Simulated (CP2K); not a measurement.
**C2H2S (ethenethione): AM1**

Aim: the energy change on altering one bond length of C2H2S (ethenethione) at AM1, from 2 runs. The job is set up through an ASE script.

The results are computed with CP2K 2026.2.

1 further run of the same task is left out (set aside as unsound or not needed).

### Step 1. The structure to begin with

The species is C2H2S (5 atoms), meant as a singlet with charge 0. As SMILES, `C=C=S`. Geometry: relaxed at GFN2-xTB.

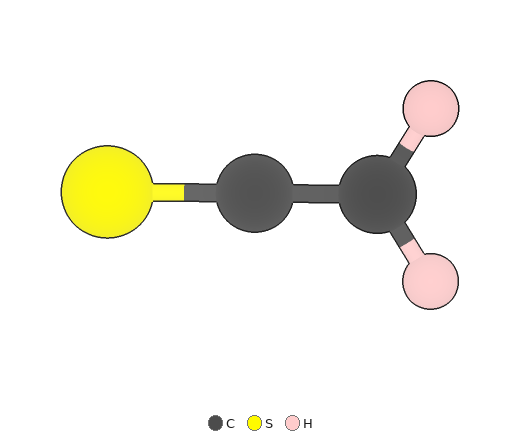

Viewed from a chosen angle; carbon dark grey, sulfur yellow, hydrogen pink.

### Step 2. Energy and gradient at AM1

calc.py

```python
import numpy as np
from ase import Atoms
from ase.calculators.cp2k import CP2K

atoms = Atoms(['C', 'C', 'S', 'H', 'H'],
              positions=[(0.541180, -0.245730, 0.102180),
                         (-0.618700, 0.281840, -0.117850),
                         (-2.015260, 0.915970, -0.382130),
                         (1.398870, 0.005340, -0.497160),
                         (0.693920, -0.957420, 0.894970)])
atoms.set_cell([19.4, 17.9, 17.4])
atoms.center()
cp2k_input = """
&FORCE_EVAL
   METHOD Quickstep
   &DFT
      &QS
         METHOD AM1
         EPS_DEFAULT 1.0E-10
         &SE
            &COULOMB
               CUTOFF [angstrom] 50
               RC_RANGE [angstrom] 0
            &END COULOMB
            &EXCHANGE
               CUTOFF [angstrom] 50
               RC_RANGE [angstrom] 0
            &END EXCHANGE
         &END SE
      &END QS
      &POISSON
         PERIODIC NONE
         POISSON_SOLVER ANALYTIC
      &END POISSON
      # SCF settings
      &SCF
         SCF_GUESS ATOMIC
         EPS_SCF 1.0E-07
         MAX_SCF 30
         &OT
            MINIMIZER DIIS
            PRECONDITIONER FULL_ALL
         &END OT
         &OUTER_SCF
            EPS_SCF 1.0E-07
            MAX_SCF 10
         &END OUTER_SCF
      &END SCF
      &PRINT
         &MOMENTS
            PERIODIC F
            REFERENCE COM
            MAX_MOMENT 1
         &END MOMENTS
         &MO_CUBES
            NLUMO 5
            NHOMO -1
            WRITE_CUBE F
         &END MO_CUBES
         &HIRSHFELD OFF
         &END HIRSHFELD
      &END PRINT
   &END DFT
   &SUBSYS
   &END SUBSYS
&END FORCE_EVAL
"""
cp2k = CP2K(command="cp2k.psmp -s", label="calc", inp=cp2k_input, basis_set=None, basis_set_file=None, potential_file=None, pseudo_potential=None, xc=None, cutoff=None, max_scf=None, charge=None, uks=False,
            force_eval_method=None, print_level="LOW", poisson_solver=None, stress_tensor=False)
atoms.calc = cp2k
e = atoms.get_potential_energy()
f = atoms.get_forces()
print(f"energy = {e:.6f} eV")
print("forces (eV/angstrom):")
for s, v in zip(atoms.get_chemical_symbols(), f):
    print(f"{s:2s} {v[0]:10.5f} {v[1]:10.5f} {v[2]:10.5f}")
```

Run with:

```
$ OMP_NUM_THREADS=1 python calc.py
```

The program printed:

```text
energy = -476.344242 eV
forces (eV/angstrom):
C    -0.17764    0.07628   -0.02623
C    -4.65847    2.11738   -0.88568
S     3.79487   -1.72207    0.71753
H     0.79948    0.14902   -0.45823
H     0.24176   -0.62061    0.65260
```

calc.out:

```text
CP2K| version string:                                       CP2K version 2026.2
 CP2K| Input file name                                                  calc.inp

[... 19 lines left out ...]
 *** WARNING in qs_kind_types.F:2264 :: Information provided in the input ***
[... 89 lines left out ...]
  Heat of formation [kcal/mol]:                               201.82759473845428
[... 32 lines left out ...]
  Heat of formation [kcal/mol]:                                46.84669158421643
[... 26 lines left out ...]
  Total energy [eV]:                                         -476.34424177002717
[... 7 lines left out ...]
 SE_DIPOLE| Dipole type                                             non-periodic
[... 4 lines left out ...]
 *** WARNING in qs_scf_post_se.F:140 :: Printing of MO cube files not ***
[... 28 lines left out ...]
 -------------------------------------------------------------------------------
```

Wall time 1.4 s (1 thread of Arm Neoverse V1, shared host).

### Step 3. The distorted shape at the same level

job.py

```python
import numpy as np
from ase import Atoms
from ase.calculators.cp2k import CP2K

atoms = Atoms(['C', 'C', 'S', 'H', 'H'],
              positions=[(0.626983, -0.220613, 0.042223),
                         (-0.532897, 0.306957, -0.177807),
                         (-1.929457, 0.941087, -0.442087),
                         (1.398870, 0.005340, -0.497160),
                         (0.779723, -0.932303, 0.835013)])
atoms.set_cell([19.3, 17.9, 17.3])
atoms.center()
cp2k_input = """
&FORCE_EVAL
  METHOD QS
  &DFT
    CHARGE 0
    MULTIPLICITY 1
    # Quickstep
    &QS
      METHOD AM1
      EPS_DEFAULT 1.0E-10
      &SE
        &COULOMB
          CUTOFF [angstrom] 50
          RC_RANGE [angstrom] 0
        &END COULOMB
        &EXCHANGE
          CUTOFF [angstrom] 50
          RC_RANGE [angstrom] 0
        &END EXCHANGE
      &END SE
    &END QS
    # no periodic images
    &POISSON
      PERIODIC NONE
      POISSON_SOLVER ANALYTIC
    &END POISSON
    &SCF
      SCF_GUESS ATOMIC
      EPS_SCF 1.0E-07
      MAX_SCF 30
      &OT ON
        MINIMIZER DIIS
        PRECONDITIONER FULL_ALL
      &END OT
      &OUTER_SCF
        EPS_SCF 1.0E-07
        MAX_SCF 10
      &END OUTER_SCF
    &END SCF
    &PRINT
      &MOMENTS
        PERIODIC F
        REFERENCE COM
        MAX_MOMENT 1
      &END MOMENTS
      &MO_CUBES
        NLUMO 5
        NHOMO -1
        WRITE_CUBE F
      &END MO_CUBES
      &HIRSHFELD OFF
      &END HIRSHFELD
    &END PRINT
  &END DFT
  &SUBSYS
  &END SUBSYS
&END FORCE_EVAL
"""
calculator = CP2K(command="cp2k.psmp -s", label="run", inp=cp2k_input, basis_set=None, basis_set_file=None, potential_file=None, pseudo_potential=None, xc=None, cutoff=None, max_scf=None, charge=None, uks=False,
            force_eval_method=None, print_level="LOW", poisson_solver=None, stress_tensor=False)
atoms.calc = calculator
print("E / eV:", round(atoms.get_potential_energy(), 6))
forces = atoms.get_forces()
print(np.array2string(forces, precision=5, suppress_small=True))
print("largest force / (eV/A): %.4f" % np.linalg.norm(forces, axis=1).max())
```

Run with:

```
$ OMP_NUM_THREADS=1 python job.py
```

The program printed:

```text
E / eV: -475.982034
[[-3.91268 -1.02504  2.59328]
 [-5.06096  2.17037 -0.80745]
 [ 3.82    -1.73029  0.7185 ]
 [ 5.0315   1.32807 -3.34459]
 [ 0.12214 -0.74311  0.84026]]
largest force / (eV/A): 6.1860
```

run.out:

```text
CP2K| version string:                                       CP2K version 2026.2
 CP2K| Input file name                                                   run.inp

[... 22 lines left out ...]
 *** WARNING in qs_kind_types.F:2264 :: Information provided in the input ***
[... 86 lines left out ...]
  Heat of formation [kcal/mol]:                                55.36175858523276
[... 22 lines left out ...]
  *** SCF run converged in    12 steps ***
[... 11 lines left out ...]
  outer SCF iter =    2 RMS gradient =   0.36E-07 energy =        -17.4920186495
[... 3 lines left out ...]
 SE_DIPOLE| Moment [a.u.]          -0.51376398       0.25710208      -0.12562928
[... 3 lines left out ...]
 *** WARNING in qs_scf_post_se.F:140 :: Printing of MO cube files not ***
[... 28 lines left out ...]
 -------------------------------------------------------------------------------
```

It took 1.2 s on 1 thread of Arm Neoverse V1, shared host.

### Step 4. What came out

Level: AM1.

| quantity | value |
| --- | --- |
| first shape: total energy | -17.50533 Eh |
| first shape: dipole moment | 1.61 D |
| first shape: heat of formation | 46.8 kcal/mol |
| distorted shape: total energy | -17.49202 Eh |
| distorted shape: dipole moment | 1.49 D |
| distorted shape: heat of formation | 55.2 kcal/mol |
| energy change with the C1–H4 bond shortened from 1.076 to 0.968 Å | 0.362 eV |

**Reading.** With the C1–H4 bond shortened from 1.076 to 0.968 Å the energy rises by 0.36 eV (8.4 kcal/mol). The first shape isn't relaxed at this level, so the change isn't measured from a minimum.
